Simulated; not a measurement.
# The substitutional impurity Si_Ga in GaN (F-43m) at charge −1, part 2 of 2

One charge state (−1) of a substitutional impurity in GaN (F-43m), run in a cell of 54 host atoms with 1 Ga taken out and 1 Si put in.

Plane-wave PAW DFT, r2SCAN; relaxation and single points of a defect supercell at fixed charge in a uniform background.

So far: Set-up; Relaxing the atoms, r2SCAN.

## (2) Relaxing the atoms, r2SCAN (continued)

Level of this step: plane-wave PAW DFT, r2SCAN; relaxation of all atoms of a defect supercell at fixed charge in a uniform background; PAW set soft_1.

The steps of the relaxation:

| step | energy less that of the first step (eV) | largest force component (eV/Å) |
| --- | --- | --- |
| 1 | 0.0000 | 2.2966 |
| 2 | -1.3070 | 1.4681 |
| 3 | -1.9813 | 0.3241 |
| 4 | -2.0067 | 0.1116 |
| 5 | -2.0103 | 0.0268 |
| 6 | -2.0106 | 0.0406 |
| 7 | -2.0101 | 0.0620 |
| 8 | -2.0110 | 0.0020 |

Relaxation step 7 was tried and not accepted.

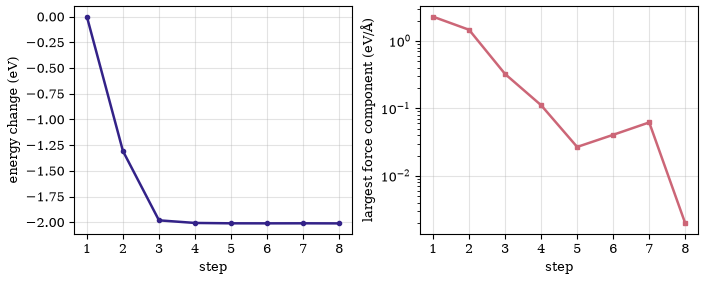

Energy and largest force along the relaxation.

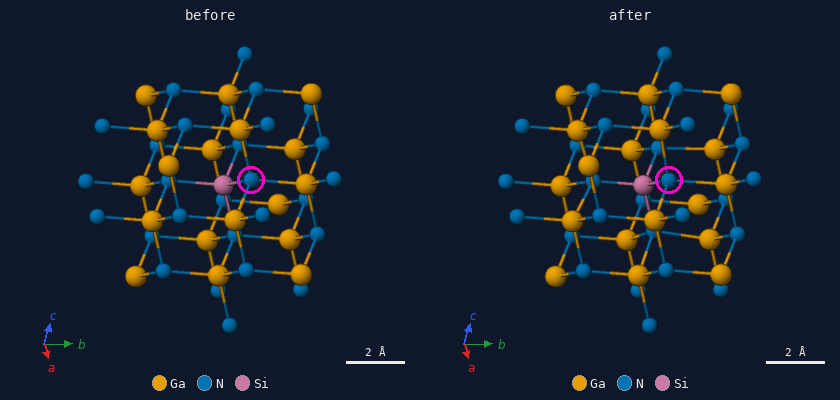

Before and after: the atoms that start within 5 Å of the centre. N36, which moves most, is ringed if it is among them.

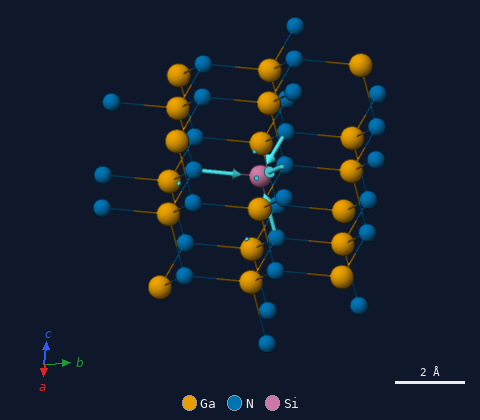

Displacements in the relaxation from the typed sites near the centre, exaggerated, the mean shift taken out; the longest in the cell stands for 0.17 Å.

The atoms that moved most (Å, from the sites as typed, ahead of the random displacement, the mean shift of all atoms taken out):

| atom | dx | dy | dz | length |
| --- | --- | --- | --- | --- |
| N36 | -0.101 | -0.101 | -0.101 | 0.175 |
| N30 | 0.092 | -0.098 | 0.092 | 0.163 |
| N34 | 0.092 | 0.092 | -0.098 | 0.163 |
| N18 | -0.098 | 0.092 | 0.092 | 0.163 |
| Ga29 | 0.005 | -0.014 | 0.005 | 0.016 |
| Ga33 | 0.005 | 0.005 | -0.014 | 0.016 |
| Ga17 | -0.014 | 0.005 | 0.005 | 0.016 |
| Si35 | -0.008 | -0.008 | -0.008 | 0.013 |

The largest force component ends at 0.0020 eV/Å, within the tolerance of 0.02 eV/Å. The energy fell by 2.01 eV, counted from the randomly displaced start.

Neighbours of Si35 at the end:

| atom | distance (Å) |
| --- | --- |
| N18 | 1.780 |
| N34 | 1.780 |
| N30 | 1.780 |
| N36 | 1.787 |
| Ga17 | 3.163 |
| Ga33 | 3.163 |
| Ga29 | 3.163 |
| Ga5 | 3.175 |
| Ga21 | 3.175 |
| Ga13 | 3.175 |
| Ga51 | 3.175 |
| Ga25 | 3.175 |
| Ga47 | 3.175 |
| Ga31 | 3.186 |
| Ga23 | 3.186 |
| Ga53 | 3.186 |

## (3) Single point on the relaxed structure

This run also reports how far each state near the gap is spread, and the spin density at the nuclei.

The input, qm1_M2.point/input.yaml:

```yaml
crystal:
  checkpoint: "../qm1_M2.relax.run"
  host: checkpoint
total_charge: -1
basis:
  ecutwfc: 500
  xc_grid: 2
hamiltonian:
  xc: r2scan
  pseudopotentials: { kind: paw, paw: { folder: soft_1 } }
kpoints:
  mp_grid: { grid: [2, 2, 2], shift: [0.5, 0.5, 0.5] }
magnetization:
  spin_polarized: true
  initial_magnetization: 2
  spin_locking: { lock_magnetization: hard }
scf:
  occupations: { method: fixed }
  max_iter: 60
output:
  forces: true
  eigenvalues: true
  charged_corrections:
    epsilon: 6.0
    static_epsilon: 10.56
    defect_position: [0.333333, 0.666667, 0.666667]
  eigenstates: { localisation: true }
  populations: true
  efg: {}
checkpoint:
  read: "../qm1_M2.relax.run"
  write: "../qm1_M2.point.run"
  compress: false
  write_wavefunctions: false
  write_every: 100000
```

Run with:

```
dft run input.yaml --threads 4 --pin off --max-ram 15073MiB --backend cpu --events-out ev --progress --plain --runs-dir out
```

Numbers of over 12 decimals in the logs are rounded to 6 here.

Log:

```text
[...]
Warning: the atoms were moved onto the symmetric positions of the space group found under crystal.symmetry.tolerance 1.0e-5 (fractional; [...]
[...]
Warning: checkpoint.read: the run can stay near the saved state's solution: 9 site(s) moved relative to the saved geometry (max |Δs| = 2.072e-6 fractional); [...]
crystal.checkpoint: the structure is that of <dir>, a `relax` run, at its step 8: its result, under r2scan at a charge of -1 e; 54 atoms read, 0 with a starting moment; crystal.structure_sha256 for this input is
[...]
Crystal: 54 atoms, lattice volume = 614.353 Å³
Basis set: ecut = 500 eV, 15593 PW (Γ), exchange–correlation on 144×144×144 points (8 copies of the dense FFT grid, shifted against one another)
Bands: 294, of which v1, the nominal top of the filled ones, is band 239 counted from 1 (238 counted from 0)
Symmetry: 2 space group operations
[...]
k-points: 3 of 8 (time reversal used)
[...]
Starting moments: Σ|m| = 2 μB on 54 of 54 sites; this step starts from the density that it was given
[...]
SCF iter   1: F=—  HF=-109596.980208 eV  |F-HF|=—  |Δ(HF+E_count)|=         —  Δρ=9.72e-7 (↑9.69e-7 ↓9.72e-7)  dr2=1.05e-8  dr2_τ=8.11e-9  dr2_m=2.11e-9  M=2.000 μB ∫|m|=2.066 μB  β_m=1.20  ethr=8.87e-8  ⟨swp⟩=4.0  Hψ=10468  notcnv=0  defer=312
eigensolver tolerance schedule: the retry pair's looser diagonalisation over-reported the residual by 40561.27 of it (diagonalisation noise at an unbounded share of the residual, at the tolerance the schedule requests for it); [...]
[...]
SCF iter   2: F=—  HF=-109596.980153 eV  |F-HF|=—  |Δ(HF+E_count)|=   5.45e-5  Δρ=5.89e-7 (↑5.84e-7 ↓5.89e-7)  dr2=6.05e-9  dr2_τ=3.98e-11  dr2_m=9.81e-11  M=2.000 μB ∫|m|=2.066 μB  β_m=1.20  ethr=2.19e-12  ⟨swp⟩=11.7  Hψ=9735  notcnv=0  κ⁻¹=1.0e0(r=1)
SCF iter   3: F=-109596.980153 eV  HF=-109596.980153 eV  |F-HF|=3.96e-9  |Δ(HF+E_count)|=   4.54e-9  Δρ=4.46e-7 (↑4.44e-7 ↓4.46e-7)  dr2=3.70e-9  dr2_τ=1.69e-11  dr2_m=5.84e-12  M=2.000 μB ∫|m|=2.066 μB  ethr=1.27e-12  ⟨swp⟩=1.0  Hψ=3361  notcnv=0
SCF 1 converged in 3 iterations: F = -109596.980153 eV  dr2 = 3.70e-9
[...]
this state was not tested for a lower state beside it, because the mixer in use, unlike msr1, does not test its closes by its own steps (another_mixer; see scf.mixing.algorithm and scf.lower_state_search)
SCF converged after 3 iterations
Magnetization: 2.0000 μB (240.0000 up, 238.0000 down)
Absolute magnetization: 2.0276 μB (∫|ρ↑−ρ↓|, with the PAW one-centre terms)
[...]
Per-site moments (μB) at R_I (Å): [(0.00443702, 0.802862), (0.019817, 0.801723), (0.00420353, 0.802001), [... 51 left out ...]
Free energy (F): -109596.980153 eV
[...]
Internal energy: -109596.980153 eV  (E = F + TS)
E sigma→0 (E₀):  -109596.980153 eV
Fermi energy:    12.888067 (↑ 13.597377, ↓ 9.268242) eV
[...]
--- Forces (eV/Å), atoms counted from 1 ---
  atom   1  Ga    -0.00018694    -0.00009300    -0.00087379
  atom   2  N     -0.00005518    -0.00047108     0.00017814
  [... 2 atoms left out ...]
  atom   5  Ga     0.00086165    -0.00039214     0.00036342
  [... 7 atoms left out ...]
  atom  13  Ga     0.00060192    -0.00048273     0.00063226
  [... 3 atoms left out ...]
  atom  17  Ga     0.00040029    -0.00053777     0.00033401
  atom  18  N     -0.00009475     0.00055895    -0.00043506
  [... 10 atoms left out ...]
  atom  29  Ga    -0.00007481     0.00136774    -0.00007481
  atom  30  N      0.00121241    -0.00065471     0.00121241
  [... 2 atoms left out ...]
  atom  33  Ga     0.00033401    -0.00053777     0.00040029
  atom  34  N     -0.00043506     0.00055895    -0.00009475
  atom  35  Si    -0.00175965     0.00067425    -0.00175965
  atom  36  N      0.00079966    -0.00069379     0.00079966
  [... 18 atoms left out ...]
  max |Σ_I F_I| component: 5.63e-3 eV/Å
--- PAW observables at the nuclei: V_zz in 10²¹ V/m², potentials from the cell's mean, atoms counted from 1 ---
  [... 8 lines on atoms farther from the defect left out ...]
  atom   5  Ga V_zz =    +3.193695   η = 0.3327   by run symmetry: allowed
            electrostatic potential = -4135.021507 V   contact ρ = 191346.797589 e/Å³   contact ρ_s (e/Å³): all electrons +1.720883, valence +1.689273
  [... 14 lines on atoms farther from the defect left out ...]
  atom  13  Ga V_zz =    +3.200724   η = 0.3334   by run symmetry: allowed
[...]
atom  17  Ga V_zz =    +3.279039   η = 0.4466   by run symmetry: allowed
[...]
atom  18  N  V_zz =    +0.759574   η = 0.2666   by run symmetry: allowed
[...]
atom  29  Ga V_zz =    +3.278292   η = 0.4482   by run symmetry: allowed
[...]
atom  30  N  V_zz =    +0.760816   η = 0.2690   by run symmetry: allowed
[...]
atom  33  Ga V_zz =    +3.279039   η = 0.4466   by run symmetry: allowed
[...]
atom  34  N  V_zz =    +0.759574   η = 0.2666   by run symmetry: allowed
[...]
atom  35  Si V_zz =    -0.222462   η = 0.0101   by run symmetry: allowed
[...]
atom  36  N  V_zz =    +0.898457   η = 0.0007   by run symmetry: allowed
[...]
--- Charged-cell corrections in eV (Makov–Payne, q = -1.000 e, ε = 6.000 of the electrons, 10.560 with the ions) ---
[...]
E_corr1          = +0.407697  (monopole, q²α_M/2εL)
  F Makov-Payne    = n/a  (the rows are of the electrons' constant alone; dft place-levels tells what screens the charge)
[...]
--- Band table (eV; the first three rows and the last of 6) ---
[...]
[... further k-points left out ...]
--- Löwdin populations: 54 sites ---
  site symbol       q [e]    m [muB]
     0     Ga     12.1955     0.0305
     1      N      5.8188     0.0258
  [... 2 atoms left out ...]
     4     Ga     12.2100     0.0520
  [... 7 atoms left out ...]
    12     Ga     12.2101     0.0520
  [... 3 atoms left out ...]
    16     Ga     12.2062     0.0462
    17      N      5.8305     0.0369
  [... 10 atoms left out ...]
    28     Ga     12.2062     0.0462
    29      N      5.8304     0.0369
  [... 2 atoms left out ...]
    32     Ga     12.2062     0.0462
    33      N      5.8305     0.0369
    34     Si      2.6756     0.0636
    35      N      5.8348     0.0487
  [... 18 atoms left out ...]
  spilling = 0.002054 (of n_electrons = 478.000000)
```

It took 2.2 min on 4 threads of Arm Neoverse V1, shared host; peak memory 4.6 GiB; 8.2 min of CPU time.

Reading the cycles: dr2 is the Hartree energy of the density residual (eV), the measure of convergence; HF is the Harris–Foulkes estimate of the energy, which meets the free energy F at convergence.

From eigenstates.tsv, first k-point; energies on the run's zero. The participation number counts the atoms that a state is spread over, of 54; bands count from 0.

| spin | band | energy (eV) | occupation | participation | largest share on | share |
| --- | --- | --- | --- | --- | --- | --- |
| down | 232 | 8.586 | 1.00 | 28.3 | N38 | 0.08 |
| down | 233 | 8.616 | 1.00 | 31.3 | N6 | 0.05 |
| down | 234 | 8.814 | 1.00 | 34.2 | N50 | 0.05 |
| down | 235 | 8.814 | 1.00 | 34.2 | N38 | 0.05 |
| down | 236 | 9.268 | 1.00 | 31.9 | N2 | 0.05 |
| down | 237 | 9.268 | 1.00 | 31.9 | N44 | 0.05 |
| down | 238 | 12.179 | 0.00 | 53.1 | N20 | 0.02 |
| down | 239 | 13.812 | 0.00 | 47.3 | Si35 | 0.04 |
| down | 240 | 13.890 | 0.00 | 46.5 | Si35 | 0.04 |
| down | 241 | 13.890 | 0.00 | 46.6 | Si35 | 0.04 |
| down | 242 | 14.031 | 0.00 | 52.1 | Ga23 | 0.03 |
| up | 234 | 8.767 | 1.00 | 34.2 | N50 | 0.05 |
| up | 235 | 8.767 | 1.00 | 34.2 | N38 | 0.05 |
| up | 236 | 9.221 | 1.00 | 31.8 | N44 | 0.05 |
| up | 237 | 9.221 | 1.00 | 31.8 | N2 | 0.05 |
| up | 238 | 12.022 | 1.00 | 52.8 | N20 | 0.02 |
| up | 239 | 13.597 | 1.00 | 44.7 | Si35 | 0.05 |
| up | 240 | 13.707 | 0.00 | 46.1 | Si35 | 0.04 |
| up | 241 | 13.707 | 0.00 | 46.1 | Si35 | 0.04 |
| up | 242 | 13.917 | 0.00 | 52.5 | Ga23 | 0.03 |
| up | 243 | 14.260 | 0.00 | 43.4 | Ga13 | 0.04 |
| up | 244 | 14.260 | 0.00 | 43.4 | Ga5 | 0.04 |

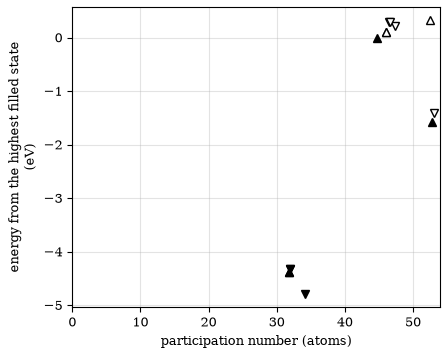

States next to the filling edge at the first k-point: energy against spread. Filled marks are occupied, open marks empty; triangles up and down are the spins.

Under r2SCAN at the first k-point of a 2×2×2 shifted mesh, the highest filled state is spin up, spread over 45 of 54 atoms, and the lowest empty one, 1.42 eV below it, is spin down, spread over 53 of 54 atoms.

Löwdin populations of the atoms near the centre, and their excess over far atoms of the same element, which can also hold differences between inequivalent host sites (the log counts sites from 0):

| atom | distance from the centre (Å) | electrons | excess |
| --- | --- | --- | --- |
| Si35 | 0.01 | 2.676 | - |
| N36 | 1.78 | 5.835 | 0.019 |
| N18 | 1.78 | 5.830 | 0.015 |
| N34 | 1.79 | 5.830 | 0.015 |
| N30 | 1.79 | 5.830 | 0.015 |
| Ga17 | 3.17 | 12.206 | 0.010 |
| Ga5 | 3.17 | 12.210 | 0.014 |
| Ga13 | 3.17 | 12.210 | 0.014 |

The atoms' spheres hold 0.81 of the 2 μB, none over 0.04 μB.

Contact couplings A = (2/3) μ0 ge μB gN μN ρs / (2S h), for each element's most abundant magnetic isotope:

| atom | isotope | distance from the centre (Å) | contact spin density (e/Å³) | A (MHz) |
| --- | --- | --- | --- | --- |
| Ga25 | 69Ga | 3.18 | 1.72 | 137.3 |
| Ga47 | 69Ga | 3.18 | 1.72 | 137.3 |
| Ga5 | 69Ga | 3.17 | 1.72 | 137.2 |
| Ga21 | 69Ga | 3.17 | 1.72 | 137.2 |
| Ga13 | 69Ga | 3.17 | 1.72 | 137.1 |
| Ga51 | 69Ga | 3.18 | 1.72 | 137.1 |
| Ga29 | 69Ga | 3.17 | 1.53 | 121.8 |
| Ga17 | 69Ga | 3.17 | 1.53 | 121.8 |
| Ga33 | 69Ga | 3.17 | 1.53 | 121.8 |
| Ga23 | 69Ga | 3.17 | 1.42 | 113.3 |

## (4) Summary of results

```json
{"charge": "−1", "total moment": "2.00 μB, locked in the input", "energy over the lowest state of this charge, uncorrected": "0.48 eV", "energy gained in the first finished relaxation of this state as set up": "2.01 eV, from the randomly displaced start", "largest displacement from the ideal sites": "0.17 Å", "neighbours of Si35": "N 1.78, N 1.78, N 1.78, N 1.79, Ga 3.16, Ga 3.16, Ga 3.16, Ga 3.18, Ga 3.18, Ga 3.18, Ga 3.18, Ga 3.18, Ga 3.18, Ga 3.19 Å", "move of Si35 off its site": "0.01 Å", "highest filled state at the first k-point": "spin up, spread over 45 of 54 atoms", "lowest empty state at the first k-point": "1.42 eV below it, spin down, spread over 53 of 54 atoms"}
```

**Reading.** At charge −1 the cell relaxes by 2.01 eV from its start (a figure that depends in part on that start) in its first finished relaxation; after the last one (r2SCAN) atoms stand up to 0.17 Å from the ideal sites; at the first k-point the highest filled state is spread over 45 of 54 atoms and the lowest empty one lies 1.42 eV below it. Another run of this charge, with another spin or start, lies 0.48 eV lower under r2SCAN at a 2×2×2 shifted mesh, so this is not the ground state. The energy fell by 2.011 eV from the randomly displaced start; against the sites as typed, N36 ends farthest off, by 0.17 Å, once the mean shift is taken out. Under r2SCAN the spin or a carrier reads as spread out; as far as it is, those hyperfine couplings shrink as the cell grows and aren't those of a centre alone. Keep in mind: r2SCAN makes the gap too small and tends to spread out bound carriers.

[Logs are printed without paths, hosts, clocks, repeated set-up lines and the standing remarks that a program may print on its own settings, such as how far it seeks lower states.]

[Hosts, paths, dates, database ids (printed as entryN), source tags and the programs' standing remarks are cut or masked in the printed files.]

[A defect's name tells the site on which it was built; relaxed atoms can leave that site.]

[For some hosts the program warned that the k-mesh of the response run may be too coarse for force constants and the static dielectric constant; such warnings are not shown here.]
